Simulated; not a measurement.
**Run report: Si2H7F, nudged elastic band (part 2 of 2)**

Continued. System: Si2H7F. Method: RHF/cc-pVDZ. It belongs to a series of runs on one base structure; here: band between the two ends.

Geometry of the input (Å):
```
Si 1.1077  -0.0316  -0.3096
H  1.6414  0.1319  1.0594
F  2.3668  0.0500  -1.3500
H  0.1702  1.0598  -0.6505
H  0.4672  -1.3535  -0.4788
Si -3.5097  0.0290  1.5146
H  -3.7716  -0.7431  0.2721
H  -4.2993  -0.5422  2.6361
H  -3.8867  1.4510  1.3069
H  -2.0604  -0.0515  1.8440
```

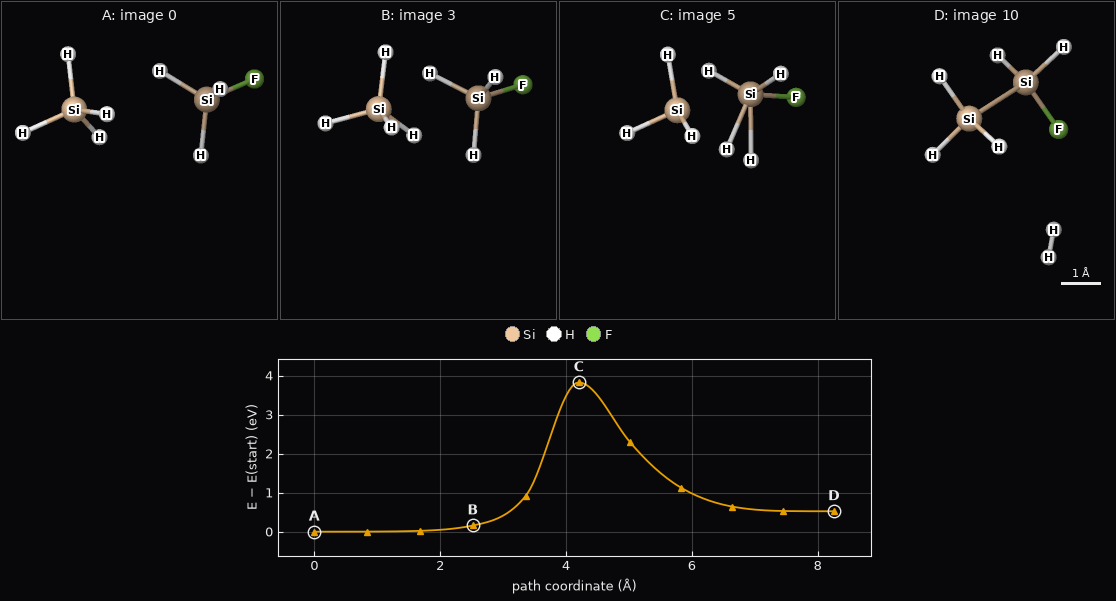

**Figure 1.** Images of the last band (counted from 0; ball-and-stick, seen at a tilt) above the energy along the path; the line is a cubic interpolation that uses the forces. The highest image is number 5, 3.824 eV above the start and 3.301 eV above the end (the climbing image); the end lies 0.523 eV above the start. The path is 8.26 Å long. The band converged in 35 iterations.

```
Total energy: -18538.16781397 eV, -681.2651015419 hartree
Atom 0 at    -0.119953    -0.102895    -0.027265 Å, force    -0.000160     0.003228    -0.000046 eV/Å
Atom 1 at     0.347739     0.386327     1.547406 Å, force     0.000081     0.001318    -0.001183 eV/Å
Atom 2 at     1.505080    -0.079641    -0.350261 Å, force     0.001308    -0.002455     0.000011 eV/Å
Atom 3 at    -0.558613     1.010110    -0.879337 Å, force    -0.001396    -0.001562     0.002933 eV/Å
Atom 4 at    -0.376427    -1.545053    -0.131761 Å, force     0.001155    -0.000972    -0.001575 eV/Å
Atom 5 at    -2.592472     0.018541     0.991957 Å, force    -0.000427     0.001472    -0.000721 eV/Å
Atom 6 at    -3.300706    -0.394190    -0.257971 Å, force     0.000537    -0.000043     0.000204 eV/Å
Atom 7 at    -2.964131    -0.957212     2.062694 Å, force    -0.000012    -0.000712     0.000657 eV/Å
Atom 8 at    -3.127752     1.356793     1.391205 Å, force    -0.000282     0.000117    -0.000229 eV/Å
Atom 9 at    -0.587062     0.307223     1.497433 Å, force    -0.000805    -0.000390    -0.000051 eV/Å
Dipole moment:    -0.061875     0.040253     0.155335 e Å
this run last wrote the band of iteration 35 to [file]
```

## The last band as extended XYZ (Å, eV, eV/Å)
```
10
Properties=species:S:1:pos:R:3:forces:R:3 image=0 energy=-18541.99222
Si    1.1077   -0.0316   -0.3096   -0.0099  -0.0019   0.0040
H     1.6414    0.1319    1.0594   -0.0026  -0.0001  -0.0030
F     2.3668    0.0500   -1.3500    0.0063   0.0001  -0.0037
H     0.1702    1.0598   -0.6505    0.0027   0.0002   0.0017
H     0.4672   -1.3535   -0.4788    0.0032   0.0015   0.0021
Si   -3.5097    0.0290    1.5146    0.0081  -0.0039   0.0048
H    -3.7716   -0.7431    0.2721   -0.0021   0.0024   0.0058
H    -4.2993   -0.5422    2.6361    0.0026   0.0043  -0.0089
H    -3.8867    1.4510    1.3069   -0.0012  -0.0040   0.0026
H    -2.0604   -0.0515    1.8440   -0.0069   0.0014  -0.0054
10
Properties=species:S:1:pos:R:3:forces:R:3 image=1 energy=-18541.99053
Si    0.9061   -0.0514   -0.2512    0.0037  -0.0001  -0.0021
H     1.3388    0.2528    1.1290    0.0034   0.0002  -0.0010
F     2.2384   -0.0710   -1.1997    0.0016   0.0000  -0.0007
H     0.0007    0.9965   -0.7695    0.0024  -0.0004  -0.0007
H     0.2757   -1.3862   -0.3319    0.0030  -0.0002  -0.0005
Si   -3.3121    0.0519    1.4536   -0.0014   0.0003  -0.0005
H    -3.5120   -0.5606    0.1148   -0.0022  -0.0011   0.0006
H    -4.0271   -0.7454    2.4822   -0.0035   0.0020   0.0009
H    -3.8247    1.4457    1.4468   -0.0049   0.0006   0.0038
H    -1.8581    0.0676    1.7701   -0.0020  -0.0012   0.0003
10
Properties=species:S:1:pos:R:3:forces:R:3 image=2 energy=-18541.97034
Si    0.6952   -0.0735   -0.1731    0.0167  -0.0010  -0.0072
H     1.0921    0.3439    1.1875    0.0221  -0.0010  -0.0080
F     2.0545   -0.1942   -1.0743    0.0140  -0.0017  -0.0130
H    -0.1775    0.9366   -0.8095    0.0150  -0.0001  -0.0033
H     0.0458   -1.4017   -0.1587    0.0168  -0.0002  -0.0042
Si   -3.1053    0.0771    1.3740   -0.0137   0.0017   0.0047
H    -3.2583   -0.3893   -0.0280   -0.0061  -0.0021   0.0049
H    -3.7155   -0.9072    2.3023   -0.0243   0.0065   0.0046
H    -3.7476    1.4056    1.5337   -0.0263  -0.0009   0.0106
H    -1.6577    0.2027    1.6902   -0.0142  -0.0014   0.0109
10
Properties=species:S:1:pos:R:3:forces:R:3 image=3 energy=-18541.83366
Si    0.4622   -0.0764   -0.0716    0.1114  -0.0031  -0.0390
H     0.7803    0.3816    1.2943    0.1139  -0.0038  -0.0425
F     1.8797   -0.2140   -0.8723    0.0772  -0.0274  -0.1042
H    -0.3715    0.9054   -0.8009    0.0742  -0.0032   0.0080
H    -0.1829   -1.4086   -0.0685    0.0730   0.0177  -0.0001
Si   -2.8857    0.0793    1.2671   -0.0916   0.0080   0.0491
H    -3.1388   -0.3762   -0.1235    0.0066   0.0085   0.0258
H    -3.3516   -0.9443    2.2316   -0.1297   0.0026   0.0316
H    -3.5317    1.3923    1.4991   -0.1296  -0.0024   0.0328
H    -1.4342    0.2609    1.4889   -0.1054   0.0031   0.0386
10
Properties=species:S:1:pos:R:3:forces:R:3 image=4 energy=-18541.07054
Si    0.1937   -0.0654    0.0213    0.9005   0.1245   0.1525
H     0.4976    0.3990    1.4009    0.4052  -0.0728  -0.3460
F     1.6895   -0.1400   -0.6098    0.5374  -0.1706  -0.6644
H    -0.5543    0.9126   -0.8209    0.0737  -0.1812   0.2576
H    -0.3567   -1.4491   -0.0648    0.0362   0.3012   0.0945
Si   -2.6618    0.0551    1.1444   -0.1906   0.1074   0.3925
H    -3.1513   -0.4091   -0.1883    0.4285   0.0716   0.1132
H    -3.0308   -0.9525    2.1578   -0.2507  -0.0504   0.1529
H    -3.2257    1.3925    1.4126   -0.2620   0.0912   0.1078
H    -1.1743    0.2569    1.3909   -1.6784  -0.2210  -0.2606
10
Properties=species:S:1:pos:R:3:forces:R:3 image=5 energy=-18538.16781
Si   -0.1200   -0.1029   -0.0273   -0.0002   0.0032   0.0000
H     0.3477    0.3863    1.5474    0.0001   0.0013  -0.0012
F     1.5051   -0.0796   -0.3503    0.0013  -0.0025   0.0000
H    -0.5586    1.0101   -0.8793   -0.0014  -0.0016   0.0029
H    -0.3764   -1.5451   -0.1318    0.0012  -0.0010  -0.0016
Si   -2.5925    0.0185    0.9920   -0.0004   0.0015  -0.0007
H    -3.3007   -0.3942   -0.2580    0.0005   0.0000   0.0002
H    -2.9641   -0.9572    2.0627    0.0000  -0.0007   0.0007
H    -3.1278    1.3568    1.3912   -0.0003   0.0001  -0.0002
H    -0.5871    0.3072    1.4974   -0.0008  -0.0004  -0.0001
10
Properties=species:S:1:pos:R:3:forces:R:3 image=6 energy=-18539.69176
Si   -0.3489   -0.1458   -0.1658   -0.6187  -0.1408  -0.3983
H     0.4138    0.4108    1.8604    0.2154   0.1735   0.6405
F     1.3073   -0.0144   -0.0186   -0.5127   0.1403   0.6515
H    -0.5442    0.9818   -1.0898   -0.0768  -0.1700  -0.6361
H    -0.4013   -1.5940   -0.4204   -0.0724  -0.1605  -0.6334
Si   -2.5685   -0.0005    0.8753    0.0790  -0.0449  -0.1973
H    -3.3429   -0.3560   -0.3467   -0.1504  -0.0219  -0.0548
H    -2.9134   -0.9840    1.9492    0.2352   0.0155  -0.0860
H    -3.0410    1.3352    1.3561    0.2330  -0.0258  -0.0731
H    -0.3351    0.3670    1.8444    0.6682   0.2346   0.7871
10
Properties=species:S:1:pos:R:3:forces:R:3 image=7 energy=-18540.86266
Si   -0.4339   -0.1713   -0.3293   -0.1204  -0.0596  -0.2094
H     0.4377    0.4601    2.1597    0.0545   0.0773   0.3197
F     1.1106    0.0499    0.2059   -0.2399   0.0411   0.2261
H    -0.5540    0.8808   -1.3587   -0.0345  -0.1634  -0.3559
H    -0.4092   -1.5825   -0.7649   -0.0383  -0.0157  -0.3891
Si   -2.5293   -0.0228    0.8088    0.0498  -0.0093  -0.0535
H    -3.3897   -0.3498   -0.3674   -0.0754   0.0018   0.0228
H    -2.7895   -1.0286    1.8746    0.1657  -0.0064  -0.0345
H    -2.9250    1.3164    1.3231    0.1615   0.0123  -0.0376
H    -0.2922    0.4477    2.2924    0.0771   0.1219   0.5114
10
Properties=species:S:1:pos:R:3:forces:R:3 image=8 energy=-18541.34776
Si   -0.4879   -0.2004   -0.5160   -0.0257  -0.0180  -0.0741
H     0.3651    0.5092    2.4010   -0.0237   0.0176   0.0883
F     0.9212    0.0865    0.2827   -0.0693   0.0020   0.0277
H    -0.5386    0.8032   -1.6034    0.0068  -0.0386  -0.0974
H    -0.3704   -1.5772   -1.0481    0.0065  -0.0058  -0.1040
Si   -2.5011   -0.0525    0.7304    0.0106  -0.0070  -0.0270
H    -3.5277   -0.3539   -0.3090   -0.0555   0.0029   0.0272
H    -2.6095   -1.0632    1.8145    0.0672  -0.0008  -0.0162
H    -2.7661    1.3003    1.2851    0.0665   0.0045  -0.0179
H    -0.2592    0.5480    2.8069    0.0167   0.0432   0.1933
10
Properties=species:S:1:pos:R:3:forces:R:3 image=9 energy=-18541.46237
Si   -0.5551   -0.2389   -0.6822   -0.0032  -0.0015  -0.0049
H     0.3543    0.5485    2.7013   -0.0004   0.0020   0.0119
F     0.7500    0.1035    0.2607   -0.0052  -0.0007  -0.0003
H    -0.5425    0.7331   -1.8014    0.0002  -0.0017  -0.0069
H    -0.3570   -1.6106   -1.2082   -0.0004  -0.0010  -0.0080
Si   -2.5305   -0.0653    0.6150   -0.0018  -0.0018  -0.0066
H    -3.6870   -0.3547   -0.2777   -0.0068  -0.0001   0.0016
H    -2.5147   -1.0520    1.7261    0.0039  -0.0005  -0.0040
H    -2.6726    1.3075    1.1664    0.0042  -0.0009  -0.0037
H    -0.0193    0.6289    3.3441    0.0094   0.0061   0.0209
10
Properties=species:S:1:pos:R:3:forces:R:3 image=10 energy=-18541.46906
Si   -0.6160   -0.2600   -0.6937   -0.0171   0.0001  -0.0023
H     0.6130    0.6127    2.9110   -0.0010   0.0013   0.0078
F     0.6133    0.0792    0.3465    0.0115   0.0031   0.0075
H    -0.5266    0.7176   -1.8043    0.0021   0.0045  -0.0022
H    -0.3780   -1.6268   -1.2149    0.0021  -0.0078  -0.0020
Si   -2.6628   -0.0922    0.4866    0.0060  -0.0159  -0.0016
H    -3.7802   -0.3937   -0.4503    0.0002   0.0005  -0.0005
H    -2.6874   -1.0692    1.6069   -0.0015   0.0024  -0.0031
H    -2.8308    1.2837    1.0215   -0.0042   0.0130   0.0048
H     0.4811    0.7488    3.6350    0.0018  -0.0012  -0.0086
```

## Results in brief

| quantity | value |
| --- | --- |
| outcome | converged |
| highest image above the start | 3.824 eV |
| highest image above the end | 3.301 eV |
| hardware | 1 thread of Intel Xeon (Granite Rapids), 32 GiB of memory available, shared host |
| wall time | 4.7 min |
| peak memory | 0.18 GiB |

Whether the highest image is a saddle point, and of what order, was not checked.
